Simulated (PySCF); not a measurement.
# Run report: CH4F3N, geometry relaxation

The run: geometry relaxation of CH4F3N, SMILES FC(F)F.N. Method and program: PBE0-D3(BJ)/def2-SVPD geometry optimisation, gas phase (PySCF 2.14.0).

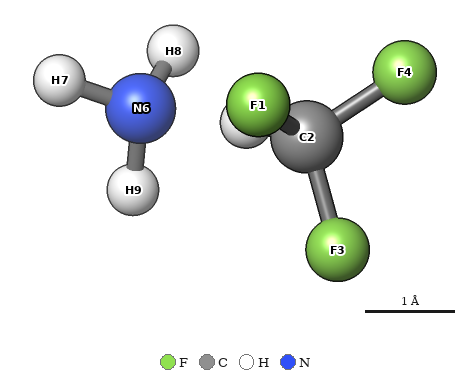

**Figure 1.** The structure as given in the input (ball-and-stick view, seen at a tilt; atoms are numbered from 1 in the order of the input). Bond lengths as drawn: C–F 1.33 to 1.35 Å, C–H 1.11 Å and H–N 1.01 to 1.03 Å.

The input:
```
{"job": {"xc": "PBE0", "basis": "def2-SVPD", "d3": "d3bj", "grid": 2, "kind": "geom", "shake": 0.01}, "charge": 0, "multiplicity": 1, "parts": [{"atoms": "0-4", "charge": 0, "multiplicity": 1}, {"atoms": "5-8", "charge": 0, "multiplicity": 1}]}
F      0.919822     0.555883    -0.370949
C     -0.247869    -0.075748    -0.151740
F     -0.477754    -0.074547     1.158857
F     -0.036997    -1.334656    -0.538742
H     -1.094232     0.395536    -0.702599
N     -2.674826     1.233615    -1.559655
H     -2.428944     2.077325    -2.057032
H     -3.102821     0.606185    -2.220169
H     -3.358498     1.473332    -0.830949
```

The first line tells a small driver script what to run in PySCF; the rest is the geometry in Å.

Hardware: 1 CPU thread, shared host.

Launch command:
```bash
OMP_NUM_THREADS=1 python <driver script> task.json out
```

Output:
```
step   0  E = -394.14165395  max force = 0.012491
step   1  E = -394.14380442  max force = 0.002253
step   2  E = -394.14385764  max force = 0.001217
step   3  E = -394.14387573  max force = 0.000517
step   4  E = -394.14388246  max force = 0.000283
optimisation converged
```

Trajectory as extended XYZ (Å, eV, eV/Å), 5 frames, from step=0 to step=4:
```
9
Properties=species:S:1:pos:R:3:forces:R:3 step=0 energy=-10725.14069
F     0.9198    0.5559   -0.3710   -0.2052   0.3670   0.0845
C    -0.2479   -0.0757   -0.1517    0.4687   0.0783  -0.3692
F    -0.4778   -0.0746    1.1589   -0.0733   0.0152   0.3086
F    -0.0370   -1.3347   -0.5387   -0.3370  -0.4310  -0.0483
H    -1.0942    0.3955   -0.7026    0.3909  -0.1588   0.1578
N    -2.6748    1.2336   -1.5597   -0.2345   0.2202   0.6423
H    -2.4289    2.0773   -2.0570    0.0078   0.2709  -0.0874
H    -3.1028    0.6062   -2.2202   -0.2924  -0.2466  -0.2101
H    -3.3585    1.4733   -0.8309    0.2748  -0.1153  -0.4783
9
Properties=species:S:1:pos:R:3:forces:R:3 step=1 energy=-10725.19921
F     0.9865    0.5366   -0.3155    0.1145  -0.0561  -0.0110
C    -0.1547   -0.1246   -0.1093   -0.1158   0.0046   0.0824
F    -0.4063   -0.1175    1.2058    0.0338  -0.0165  -0.0063
F     0.0123   -1.3954   -0.4903    0.0912   0.0110   0.0021
H    -0.9806    0.3428   -0.6617   -0.0966   0.0389  -0.0521
N    -2.7440    1.2759   -1.5989    0.0674  -0.0339  -0.0818
H    -2.5104    2.1295   -2.0990   -0.0264  -0.0119   0.0094
H    -3.1922    0.6493   -2.2625   -0.0020   0.0340   0.0188
H    -3.4339    1.5154   -0.8949   -0.0660   0.0299   0.0383
9
Properties=species:S:1:pos:R:3:forces:R:3 step=2 energy=-10725.20066
F     0.9957    0.5245   -0.3128    0.0227   0.0626  -0.0158
C    -0.1532   -0.1259   -0.1061    0.0409  -0.0556   0.0611
F    -0.3979   -0.1220    1.2100   -0.0200   0.0192  -0.0229
F     0.0233   -1.3955   -0.4864   -0.0352  -0.0409  -0.0257
H    -0.9828    0.3424   -0.6600    0.0100   0.0019   0.0141
N    -2.7476    1.2785   -1.6021    0.0146  -0.0093   0.0099
H    -2.5172    2.1324   -2.1020   -0.0080   0.0133  -0.0065
H    -3.1982    0.6546   -2.2654   -0.0142   0.0016  -0.0080
H    -3.4398    1.5195   -0.8982   -0.0107   0.0072  -0.0062
9
Properties=species:S:1:pos:R:3:forces:R:3 step=3 energy=-10725.20115
F     1.0006    0.5228   -0.3119   -0.0049   0.0030   0.0050
C    -0.1477   -0.1299   -0.1029   -0.0177  -0.0004   0.0039
F    -0.3942   -0.1238    1.2125    0.0152  -0.0061  -0.0209
F     0.0248   -1.3999   -0.4858   -0.0077   0.0040   0.0082
H    -0.9780    0.3401   -0.6554    0.0266  -0.0098   0.0099
N    -2.7507    1.2807   -1.6042    0.0005  -0.0005   0.0221
H    -2.5216    2.1350   -2.1042   -0.0021   0.0118  -0.0074
H    -3.2028    0.6580   -2.2677   -0.0110  -0.0034  -0.0104
H    -3.4440    1.5226   -0.9012    0.0012   0.0014  -0.0104
9
Properties=species:S:1:pos:R:3:forces:R:3 step=4 energy=-10725.20133
F     1.0052    0.5190   -0.3103   -0.0070  -0.0145  -0.0004
C    -0.1432   -0.1335   -0.1003   -0.0033   0.0057   0.0001
F    -0.3874   -0.1277    1.2148    0.0066  -0.0054  -0.0007
F     0.0261   -1.4037   -0.4838    0.0027   0.0120   0.0033
H    -0.9726    0.3379   -0.6515    0.0053  -0.0035  -0.0002
N    -2.7546    1.2836   -1.6062   -0.0017   0.0024   0.0059
H    -2.5260    2.1383   -2.1063   -0.0001   0.0016  -0.0024
H    -3.2079    0.6619   -2.2702   -0.0023   0.0007  -0.0035
H    -3.4487    1.5263   -0.9044   -0.0002   0.0010  -0.0021
```

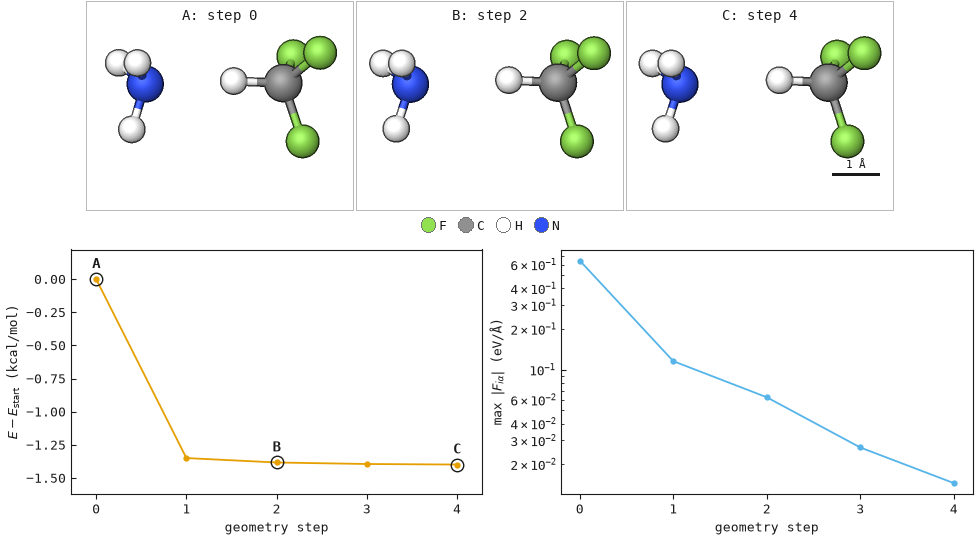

**Figure 2.** Frames of the relaxation (ball-and-stick view, seen at a tilt) above the curves, on which the letters mark them (steps are counted from 0).

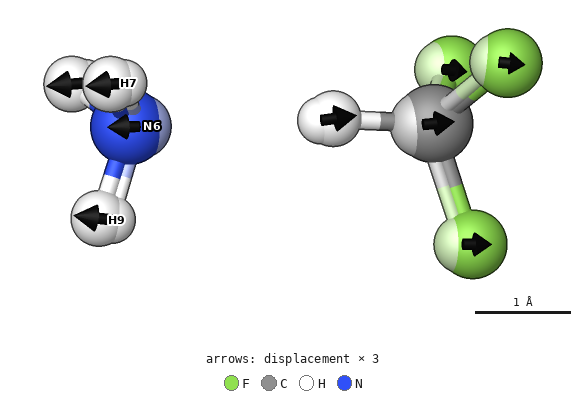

**Figure 3.** Start (faint) and end (solid) with the displacements as black arrows, magnified 3 times (ball-and-stick view, seen at a tilt). The two geometries are laid on each other by the best rigid fit. The largest moves after the best rigid fit, 0.14 Å, are those of H7, H8 and H9. Largest moves by element: H 0.14 Å, N 0.12 Å, C 0.12 Å, F 0.11 Å. Among the contacts that change: C2–H5 1.114 → 1.102 Å, N6–H9 1.028 → 1.017 Å, F1–C2 1.346 → 1.338 Å, C2–F3 1.331 → 1.338 Å. Among the angles that change: F1–C2–F4 105.0° → 108.0°, H8–N6–H9 109.1° → 107.0°. The energy falls by 1.40 kcal/mol in 4 geometry steps. Largest force component: 0.64 eV/Å at the start, 0.015 eV/Å at the end. (Atoms are counted from 1 in the order of the input.)

Summary:

```tsv
quantity	value
outcome	converged
total energy	−394.143882 hartree
dipole moment	3.99 D
point group	Cs
wall time	17 s
peak memory	0.58 GiB
```

Hardware used: one thread of AMD EPYC 9R45. The machine was shared with other jobs.
